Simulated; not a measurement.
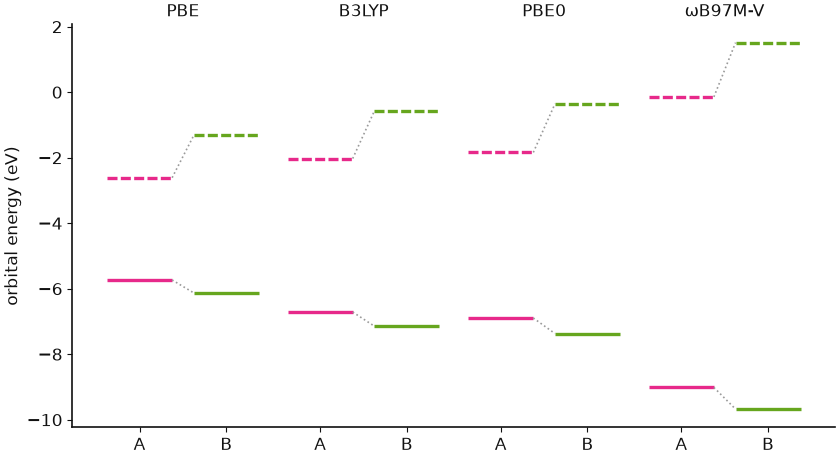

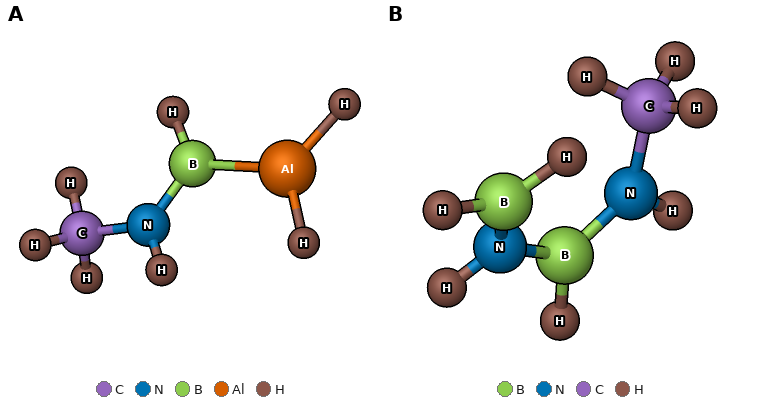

One change: A, CH₇AlBN (SMILES CN[BH][AlH2]), becomes B, CH₈B₂N₂ (SMILES BNBNC). AlH₂ on B is replaced by BNH₃ (bound through N). HOMO (solid) and LUMO (dashed) computed in def2-TZVPP at PBE0-D4/def2-TZVP geometries, both minima by their frequencies, gas phase. Empty levels above zero depend strongly on the basis.

Q: What does the change do to HOMO and LUMO?

A: PBE: the HOMO falls by 0.40 eV, the LUMO rises by 1.29 eV, and the separation goes from 3.12 to 4.81 eV. B3LYP: the HOMO falls by 0.43 eV, the LUMO rises by 1.45 eV, and the separation goes from 4.69 to 6.57 eV. PBE0: the HOMO falls by 0.48 eV, the LUMO rises by 1.48 eV, and the separation goes from 5.06 to 7.01 eV. ωB97M-V: the HOMO falls by 0.66 eV, the LUMO rises by 1.66 eV, and the separation goes from 8.87 to 11.19 eV.

Q: Do the functionals agree on the effect?

A: They agree on the direction for both levels; the HOMO shift lies between −0.66 and −0.40 eV and the LUMO shift between 1.29 and 1.66 eV, while the separations themselves differ by up to 6.4 eV between functionals.

Caveats: one conformer of each flexible molecule.
